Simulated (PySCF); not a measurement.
# C4H7BrOSi2: what the fields show

```yaml
atoms:
  - { symbol: C, position_ang: [2.7596, -1.3696, -0.2716] }
  - { symbol: C, position_ang: [1.6987, -0.9225, 0.0569] }
  - { symbol: C, position_ang: [0.4193, -0.3380, 0.3758] }
  - { symbol: C, position_ang: [-0.7192, -0.9526, -0.4711] }
  - { symbol: Si, position_ang: [-2.1303, 0.3291, -0.5794] }
  - { symbol: O, position_ang: [-1.2452, 1.6873, -0.2732] }
  - { symbol: Si, position_ang: [0.3275, 1.5561, 0.1020] }
  - { symbol: Br, position_ang: [1.4995, 2.1893, -1.6463] }
  - { symbol: H, position_ang: [3.6878, -1.7767, -0.5397] }
  - { symbol: H, position_ang: [0.2116, -0.5248, 1.4368] }
  - { symbol: H, position_ang: [-0.3332, -1.1520, -1.4757] }
  - { symbol: H, position_ang: [-1.0163, -1.9183, -0.0609] }
  - { symbol: H, position_ang: [-3.0896, 0.2553, 0.5151] }
  - { symbol: H, position_ang: [-2.6751, 0.5117, -1.9142] }
  - { symbol: H, position_ang: [0.6005, 2.4336, 1.2178] }
```

Geometry: GFN2-xTB.

These are results of B3LYP/def2-SVPD, SCF density, gas phase in PySCF 2.14.0, not measurements.

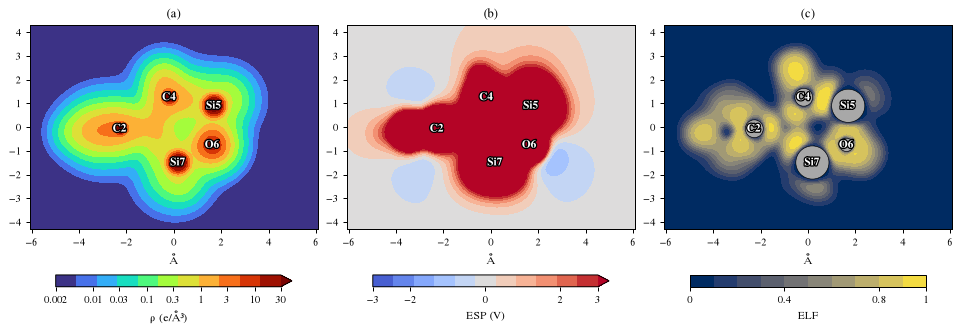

Figure 1. (a) electron density; (b) electrostatic potential; (c) electron localisation function on the plane of atoms C4, Si5 and O6. Grey discs cover the atomic cores in the ELF map.

Q: Read the bonding off the picture.

A: The section cuts through C, Si and O sites. Si–O (1.62 Å): ρ is about 1.2 e/Å³ halfway; the ELF peaks at about 0.85 between the atoms: a short, strongly polar bond. C–Si (1.91 Å): ρ is about 0.93 e/Å³ halfway; the ELF peaks at about 0.95 between the atoms: a shared electron pair. The ELF also peaks beside O6, away from the bonds: lone-pair regions. In this plane, outside the dense part of the molecule, the potential is most negative (−1.3 V) near O6.

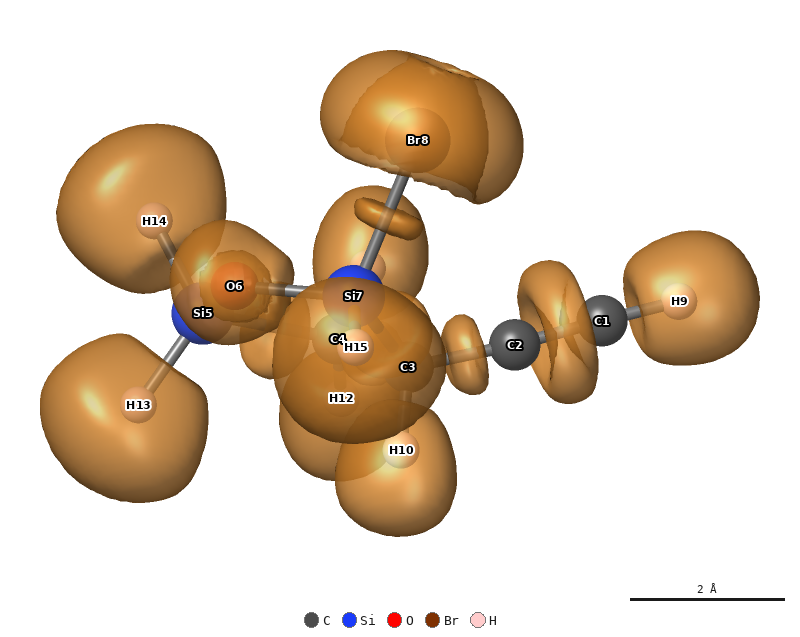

Figure 2. Isosurface of the electron localisation function at 0.8 (orange), seen from one side. Core shells and regions of very low density are left out.

Q: Where are the electrons localised?

A: The surface consists of one region between bonded Br–Si atoms (shared pairs), three regions between bonded C–C atoms (shared pairs), two regions between bonded C–Si atoms (shared pairs), seven regions around hydrogen nuclei, one ring or bowl of non-bonding electrons around Br and one region wrapped around O (its lone pairs, merged into a ring or cap).


C–C (1.20 Å): the ELF peaks at about 0.85 between the atoms: a multiple bond.

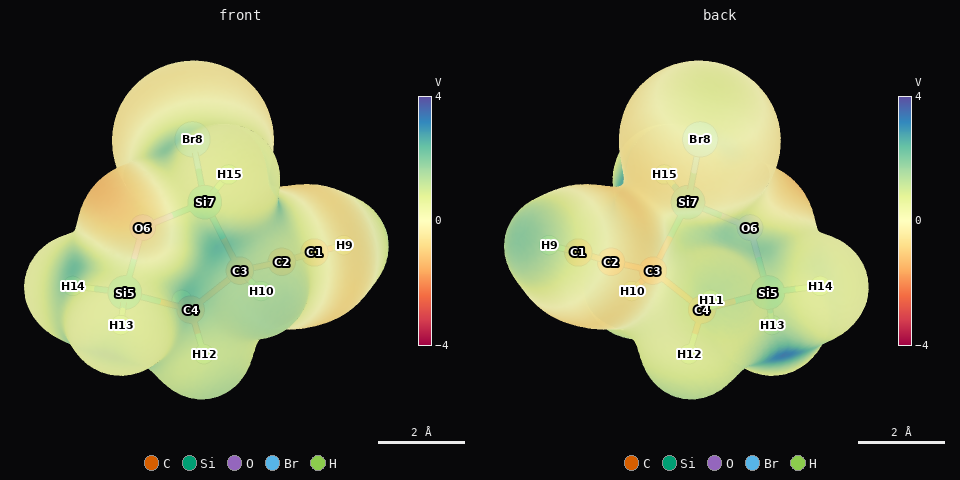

Figure 3. The molecular electrostatic potential painted on the density surface at 0.004 e/bohr³, seen from the front and from behind; red is negative and blue positive.

Q: Describe the electrostatic potential map.

A: The most negative region (about −1.2 V) lies over O6, the most positive (about +3.0 V) over Si5. Br8 shows a σ-hole: about +0.6 V at the tip opposite its bond, against about −0.4 V on its flanks. O6 is a likely acceptor of a hydrogen bond.

Q: How polar is the molecule by this calculation?

A: Its dipole moment is 2.27 D.

Time and hardware: the TDDFT B3LYP/def2-SVPD run behind this (15 atoms in its input) took 2.2 min of wall time on one thread of Arm Neoverse N1, with a peak memory of 0.98 GiB. The host was shared with other jobs, which can slow a run.
